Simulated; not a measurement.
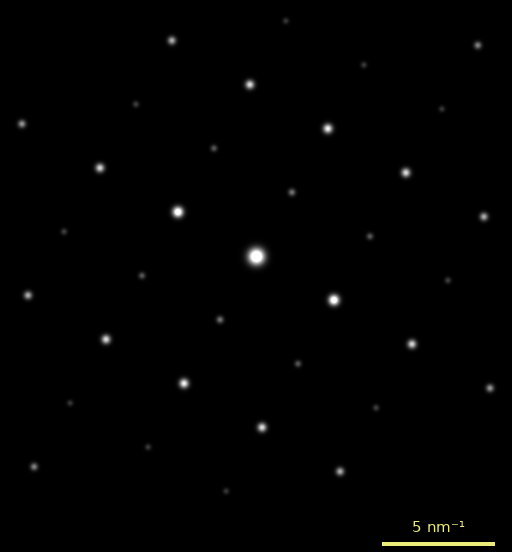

The pattern is a kinematic simulation for 200 kV electrons (no multiple scattering; isotropic B = 0.3 Å²).

Phase: CmPd3, space group Pm-3m (No. 221), a = 4.301 Å. Structure: the geometry relaxed at fixed volume with DFT PBE, scalar-relativistic, plane waves, PAW.

Q: Measure the pattern against the scale bar and name the zone.

A: The spots form a rectangular net whose two shortest vectors correspond to d = 3.04 Å and 2.48 Å, 90.0° apart. They index as 0 -1 1 and -1 1 1, so the zone axis is ±[211] (or an equivalent direction of <211>).

A run of the PBE fixed-volume relaxation behind this (8 atoms in its input) took 68 s (wall time) on 2 threads (processor not recorded). The program was a development build.
